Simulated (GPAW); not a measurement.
# STM contrast on 2H-TaS2 monolayer

What would a tunnelling microscope show on 2H-TaS2 monolayer?

Main program and level: GPAW 26.7.0; GPAW, PAW setups; layer in a repeated cell with vacuum, relaxation of atoms and in-plane cell, in the first sound run; inputs show where later runs differ.

**1. Set-up**

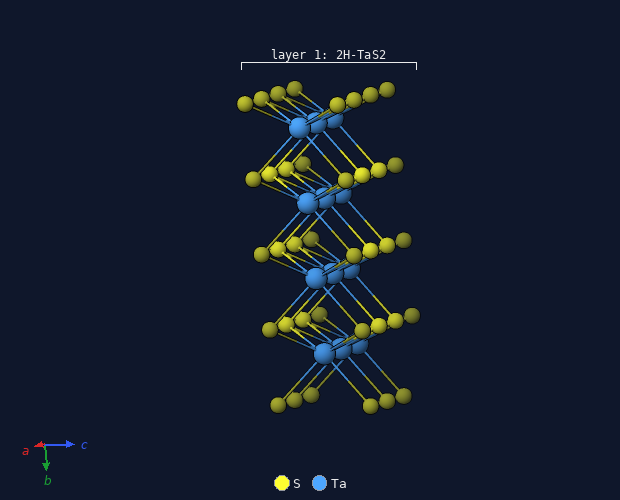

The starting structure, seen from the side, with the c axis across the page (sulfur yellow, tantalum blue). 2×3×1 cells are drawn. Some periodic images of atoms are drawn too.

The cell holds 3 atoms: 2 S and 1 Ta. Its edges and angles: a = 3.340 Å, b = 3.340 Å, c = 17.488 Å, α = 90.0°, β = 90.0°, γ = 120.0°. Vacuum lies along c.

**2. Relaxation**

Forces are removed first; all later runs use this geometry.

The input, run.py:

```python
import json
import numpy as np
from ase import Atoms
from ase.filters import FrechetCellFilter
from ase.optimize import BFGS
from gpaw import GPAW, PW

slab = Atoms(
    ['S', 'Ta', 'S'],
    positions=[
        [-0.00000, 1.92835, 7.00000],
        [0.00000, 0.00000, 8.74398],
        [-0.00000, 1.92835, 10.48796]],
    cell=[[3.34, 0.0, 0.0], [-1.67, 2.89252, 0.0], [0.0, 0.0, 17.488]],
    pbc=[True, True, True])

slab.calc = GPAW(mode=PW(600), xc='PBE', kpts={'size': (9, 9, 1), 'gamma': True},
                 occupations={'name': 'fermi-dirac', 'width': 0.05}, nbands='160%',
                 convergence={'density': 1e-05}, maxiter=200,
                 symmetry={'tolerance': 1e-3}, txt='slab.txt')
result = {}
# The in-plane cell is free; stress needs a cell that repeats along all three vectors
path = []
opt = BFGS(FrechetCellFilter(slab, mask=[1, 1, 0, 0, 0, 1]), maxstep=0.2)
opt.attach(lambda: path.append((slab.get_potential_energy(), slab.positions.tolist(), slab.get_forces().tolist())))
result['relaxed'] = bool(opt.run(fmax=0.02, steps=45))
result['path'] = path
result['cell'] = slab.cell.tolist()
print('in-plane lattice', slab.cell.cellpar().round(4)[[0, 1, 5]])
energy = slab.get_potential_energy()
fermi = slab.calc.get_fermi_level()
v = slab.calc.get_electrostatic_potential().mean((0, 1)) - fermi
n = slab.calc.get_pseudo_density().mean((0, 1))
L = slab.cell[2, 2]
z = np.arange(len(v)) * L / len(v)
low, high = slab.positions[:, 2].min(), slab.positions[:, 2].max()
below, above = np.interp([low - 4.8, high + 4.8], z, v)
slopes = [np.interp(x, z, np.gradient(v, z)) for x in (low - 4.8, high + 4.8)]
eps = np.array([[slab.calc.get_eigenvalues(k, s) for k in range(len(slab.calc.get_ibz_k_points()))]
                for s in range(slab.calc.get_number_of_spins())]) - fermi
top, bottom = eps[eps < 0].max(), eps[eps > 0].min()
dipole = slab.get_dipole_moment()[2]
print(f'energy {energy:.4f} eV, Fermi level {fermi:.4f} eV, dipole {dipole:.5f} e A')
print(f'potential 4.8 A off the faces, from the Fermi level: lower {below:.4f} eV, upper {above:.4f} eV')
print(f'slope of the potential there: lower {slopes[0]:.5f}, upper {slopes[1]:.5f} eV/A')
print(f'nearest levels on the mesh: {top:.4f} and {bottom:.4f} eV')
print('magnetic moment', round(slab.get_magnetic_moment(), 3))
result.update(energy=energy, fermi=fermi, dipole=dipole, below=below, above=above, slopes=slopes, edges=[top, bottom],
              z=z.tolist(), v=v.tolist(), n=n.tolist(), positions=slab.positions.tolist(),
              forces=slab.get_forces(apply_constraint=False).tolist(), moments=slab.get_magnetic_moments().tolist())
json.dump(result, open('result.json', 'w'))
```

Run with:

```console
$ OMP_NUM_THREADS=1 OPENBLAS_NUM_THREADS=1 python run.py
```

What it wrote:

```text
Step          Energy          fmax
BFGS:    0      -20.759034        2.537521
BFGS:    1      -20.940559        2.079263
BFGS:    2      -21.201850        0.775497
BFGS:    3      -21.232202        0.323049
BFGS:    4      -21.237102        0.304296
BFGS:    5      -21.249085        0.088840
BFGS:    6      -21.249774        0.023177
BFGS:    7      -21.249837        0.001660
in-plane lattice [  3.3425   3.3425 120.    ]
energy -21.2399 eV, Fermi level -1.4933 eV, dipole -0.00041 e A
potential 4.8 A off the faces, from the Fermi level: lower 5.9458 eV, upper 5.9478 eV
slope of the potential there: lower -0.00047, upper -0.00039 eV/A
nearest levels on the mesh: -0.0495 and 0.0146 eV
magnetic moment 0.0
```

The job ended after 2.8 min (1 thread of Arm Neoverse V1, shared host; peak memory 0.28 GiB).

Numbers from this step:

| Property | Result |
| --- | --- |
| dipole along the normal | -4.05e-4 e·Å |
| levels nearest the Fermi level on the mesh | -0.04947, 0.01462 eV from the Fermi level |

Table of electrostatic potential energy of an electron (without an applied field's), less the Fermi level, planar mean by z:

```csv
z (Å),"electrostatic potential energy of an electron (without an applied field's), less the Fermi level, planar mean (eV)"
0,5.95
2,5.95
4,5.94
6,4.83
8,-6.52
10,-10.7
12,5.73
14,5.95
16,5.95
```

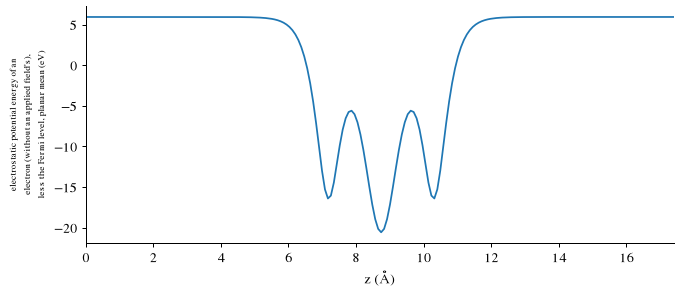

Electrostatic potential energy of an electron (without an applied field's), less the Fermi level, planar mean against z.

Pseudo valence density, planar mean against z:

```csv
z (Å),"pseudo valence density, planar mean (e/Å³)"
4,1.1e-4
5,0.00262
6,0.0643
7,0.374
8,0.470
9,0.954
10,0.464
11,0.236
12,0.0126
13,5.1e-4
14,2.2e-5
```

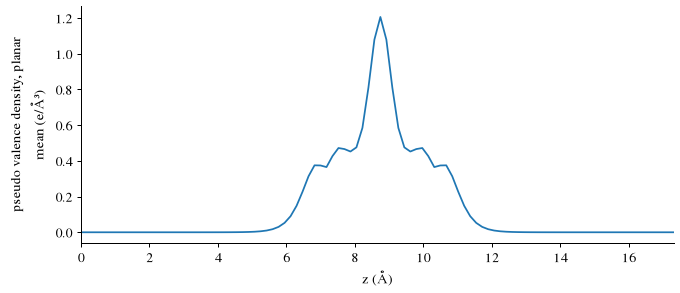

Pseudo valence density, planar mean, plotted against z.

The relaxation lowered the energy of the cell by 0.494 eV (energies extrapolated to zero smearing; the optimiser's log prints free energies). The largest force left on a free atom is 0.0017 eV/Å.

**3. The slab's potential**

The work function is the vacuum plateau of the electrostatic potential less the Fermi level; a dipole layer lets the two faces have plateaus of their own.

This step: GPAW, PAW setups; slab in vacuum (GPAW 26.7.0).

The cell differs from the one that the last finished run ended in (c 17.488 → 17.128 Å).

The input, run.py:

```python
import json
import numpy as np
from ase import Atoms
from ase.dft.stm import STM
from gpaw import GPAW, PW

slab = Atoms(
    ['S', 'Ta', 'S'],
    positions=[
        [0.00000, 1.92981, 7.00000],
        [-0.00000, -0.00000, 8.56420],
        [0.00000, 1.92981, 10.12840]],
    cell=[[3.34252, -0.0, 0.0], [-1.67126, 2.89471, 0.0], [0.0, 0.0, 17.1284]],
    pbc=[True, True, False])

slab.calc = GPAW(mode=PW(400), xc='PBE', kpts={'size': (9, 9, 1), 'gamma': True},
                 occupations={'name': 'fermi-dirac', 'width': 0.05}, nbands='160%',
                 convergence={'density': 1e-05}, maxiter=200,
                 poissonsolver={'dipolelayer': 'xy'},
                 symmetry={'tolerance': 1e-3}, txt='slab.txt')
result = {}
energy = slab.get_potential_energy()
fermi = slab.calc.get_fermi_level()
v = slab.calc.get_electrostatic_potential().mean((0, 1)) - fermi
n = slab.calc.get_pseudo_density().mean((0, 1))
L = slab.cell[2, 2]
z = np.arange(len(v)) * L / len(v)
low, high = slab.positions[:, 2].min(), slab.positions[:, 2].max()
below, above = np.interp([low - 4.8, high + 4.8], z, v)
slopes = [np.interp(x, z, np.gradient(v, z)) for x in (low - 4.8, high + 4.8)]
eps = np.array([[slab.calc.get_eigenvalues(k, s) for k in range(len(slab.calc.get_ibz_k_points()))]
                for s in range(slab.calc.get_number_of_spins())]) - fermi
top, bottom = eps[eps < 0].max(), eps[eps > 0].min()
dipole = slab.get_dipole_moment()[2]
print(f'energy {energy:.4f} eV, Fermi level {fermi:.4f} eV, dipole {dipole:.5f} e A')
print(f'potential 4.8 A off the faces, from the Fermi level: lower {below:.4f} eV, upper {above:.4f} eV')
print(f'slope of the potential there: lower {slopes[0]:.5f}, upper {slopes[1]:.5f} eV/A')
print(f'nearest levels on the mesh: {top:.4f} and {bottom:.4f} eV')
print('magnetic moment', round(slab.get_magnetic_moment(), 3))
result.update(energy=energy, fermi=fermi, dipole=dipole, below=below, above=above, slopes=slopes, edges=[top, bottom],
              z=z.tolist(), v=v.tolist(), n=n.tolist(), positions=slab.positions.tolist(),
              forces=slab.get_forces(apply_constraint=False).tolist(), moments=slab.get_magnetic_moments().tolist())

# Images need the states of the whole zone, up to time reversal
slab.calc = slab.calc.fixed_density(symmetry={'point_group': False}, txt='states.txt', nbands='250%',
                                    convergence={'bands': 'CBM+1.3'})
stm = STM(slab)
result['stm'] = []
for bias in [-1.0, 1.0]:
    height = high + 4.0
    current = stm.get_averaged_current(bias, height)
    x, y, h = stm.scan(bias, current)
    i, f = divmod(height / L * stm.ldos.shape[2], 1)
    I = abs((1 - f) * stm.ldos[:, :, int(i)] + f * stm.ldos[:, :, int(i) + 1])
    print(f'bias {bias} V: mean current at 4.0 A {current:.4e}, corrugation {np.ptp(h):.4f} A')
    result['stm'].append(dict(bias=bias, current=current, h=(h - high).tolist(), I=I.tolist()))
json.dump(result, open('result.json', 'w'))
```

What it wrote:

```text
energy -21.2091 eV, Fermi level -1.4008 eV, dipole -0.00001 e A
potential 4.8 A off the faces, from the Fermi level: lower 5.9483 eV, upper 5.9483 eV
slope of the potential there: lower -0.00005, upper 0.00005 eV/A
nearest levels on the mesh: -0.0496 and 0.0146 eV
magnetic moment 0.0
bias -1.0 V: mean current at 4.0 A 6.2367e-07, corrugation 0.2323 A
bias 1.0 V: mean current at 4.0 A 1.7611e-06, corrugation 0.1201 A
```

The job ended after 49 s (1 thread; peak memory 0.28 GiB).

This step gave:

```
dipole along the normal                    : -1.06e-5 e·Å
levels nearest the Fermi level on the mesh : -0.04957, 0.01465 eV from the Fermi level
upper work function                        : 5.948 eV
lower work function                        : 5.948 eV
corrugation -1                             : 0.2323 Å
corrugation 1                              : 0.1201 Å
```

Electrostatic potential energy of an electron (without an applied field's), less the Fermi level, planar mean against z:

```csv
z (Å),"electrostatic potential energy of an electron (without an applied field's), less the Fermi level, planar mean (eV)"
0,5.95
1,5.95
2,5.95
3,5.95
4,5.94
5,5.87
6,3.98
7,-16.2
8,-9.58
9,-12.7
10,-15.1
11,2.97
12,5.83
13,5.94
14,5.95
15,5.95
16,5.95
17,5.95
```

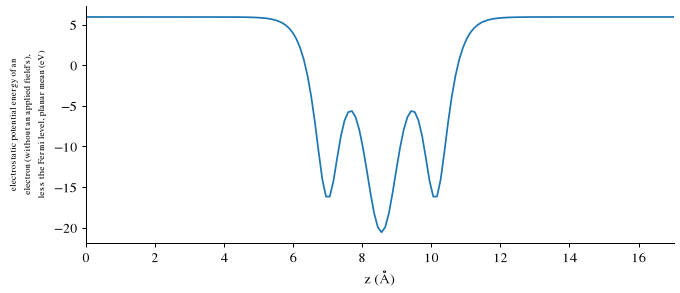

Electrostatic potential energy of an electron (without an applied field's), less the Fermi level, planar mean against z.

Pseudo valence density, planar mean against z:

```csv
z (Å),"pseudo valence density, planar mean (e/Å³)"
3,8.3e-6
4,2.0e-4
5,0.00476
6,0.107
7,0.380
8,0.571
9,0.689
10,0.409
11,0.157
12,0.00685
13,3.0e-4
14,1.3e-5
```

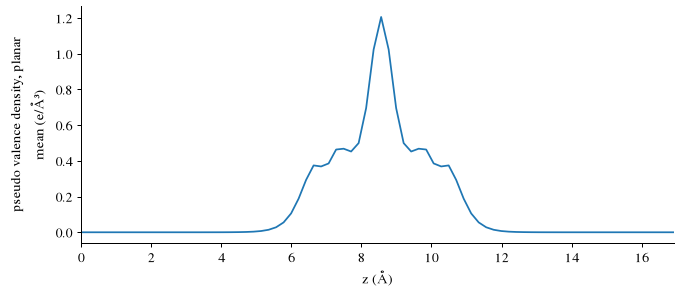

Pseudo valence density, planar mean, plotted against z.

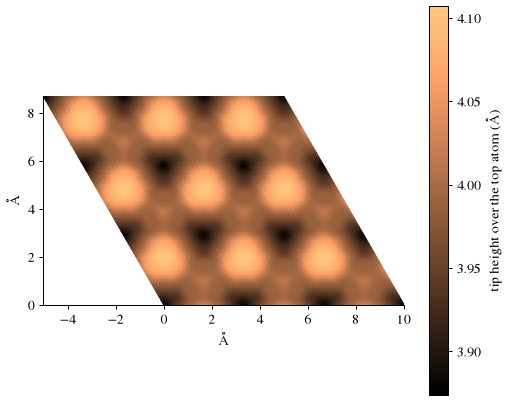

Tip height over the top atom over a1 and a2. Sample bias -1 V, constant current at the mean current 4.0 Å over the top atom. The cell is repeated, with its origin at the lower left corner.

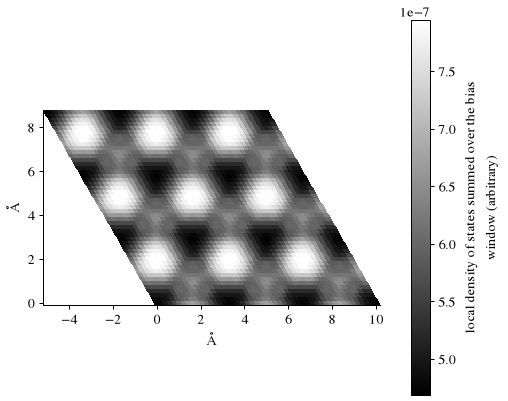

Local density of states summed over the bias window over a1 and a2. Sample bias -1 V, constant height 4.0 Å over the top atom. The cell is repeated, with its origin at the lower left corner.

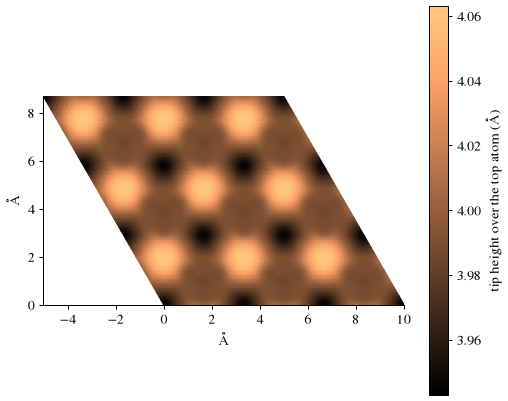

Tip height over the top atom over a1 and a2. Sample bias 1 V, constant current at the mean current 4.0 Å over the top atom. The cell is repeated, with its origin at the lower left corner.

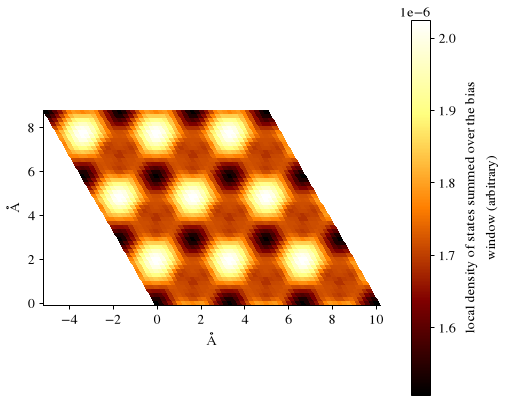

Local density of states summed over the bias window over a1 and a2. Sample bias 1 V, constant height 4.0 Å over the top atom. The cell is repeated, with its origin at the lower left corner.

The potential is flat to 5.4e-5 eV/Å where it is read, so the vacuum is wide enough.

**4. Summary of results**

- work function, both faces: 5.95 eV
- dipole along the normal: -1.1e-5 e Å, near the numerical noise
- corrugation at -1 V: 0.232 Å
- corrugation at 1 V: 0.120 Å

The corrugation at constant current is largest at -1 V, where the tip height varies by 0.23 Å over the cell. Negative sample bias images filled states, positive bias empty ones. The images are of Tersoff-Hamann type: an s-wave tip, no tip-sample forces, heights closer than in a microscope. The cell holds an odd number of electrons, so without spin polarisation it must come out metallic and without a moment, whatever its true state. The layer's cell and atoms come from the relaxation; spin-orbit coupling and temperature are left out.

[Logs are printed without paths, hosts, clocks, repeated set-up lines and the standing remarks that a program may print on its own settings, such as how far it seeks lower states.]

[Hosts, paths, dates, database ids (printed as entryN), source tags and the programs' standing remarks are cut or masked in the printed files.]
